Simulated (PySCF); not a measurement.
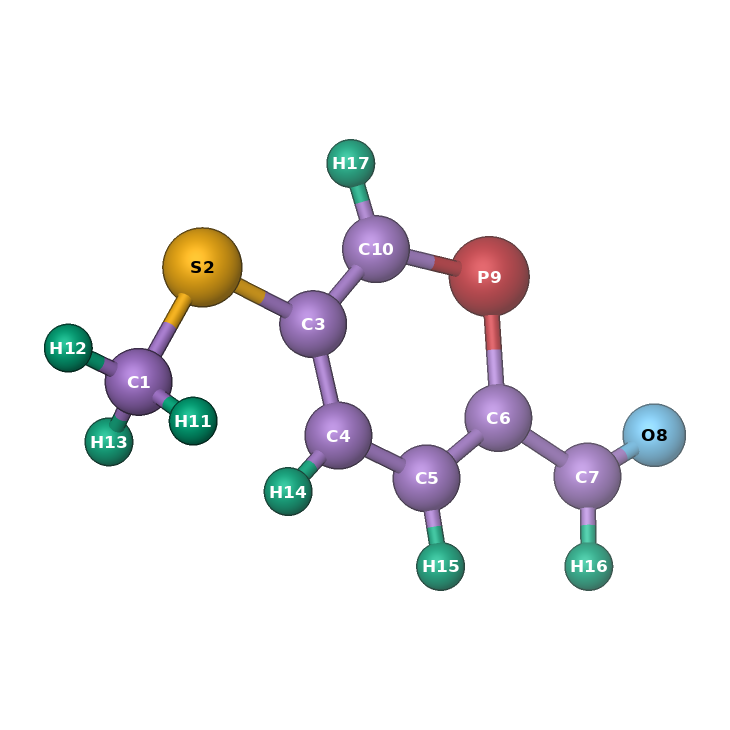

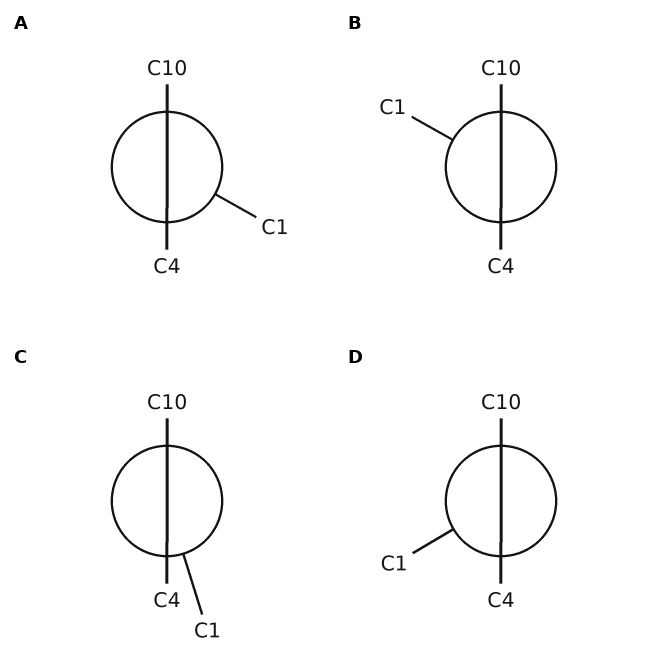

Depth is shown by fading: the farther an atom, the more it takes the colour of the background. Bonds that would overlap in a projection are set slightly apart. The computed structure is the end point of a PBE0-D3(BJ)/def2-SVP optimisation. No frequency run is at hand to confirm it as a minimum.

Question: Which Newman projection shows the view along C3–S2, with C3 in front?

Answer: C. The torsion angle C4–C3–S2–C1 is −1°, synperiplanar (eclipsed).

The PBE0-D3(BJ)/def2-SVP geometry optimisation behind this (17 atoms in its input) took 3.1 min of wall time on one thread of Arm Neoverse V1, with a peak memory of 0.8 GiB. The host was shared with other jobs.
